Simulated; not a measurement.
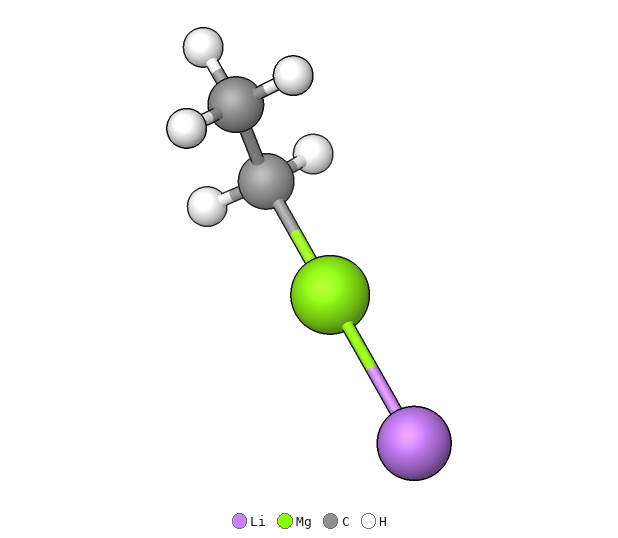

Computed geometry: PBE0-D4/def2-TZVP optimisation. No frequency run is at hand to confirm it as a minimum. Method: RKS PBE0-D4/def2-TZVPP.

### What is the HOMO–LUMO gap?

3.05 eV.

### What is the HOMO energy (Kohn–Sham orbital)?

−4.40 eV.

### Estimate the dispersion correction.

−10.8 kJ/mol.

Run time: the PBE0-D4/def2-TZVPP run behind this (9 atoms in its input) took 2.7 s (wall time) on 2 threads of Arm Neoverse V1. The host was shared with other jobs. The program was a development build.
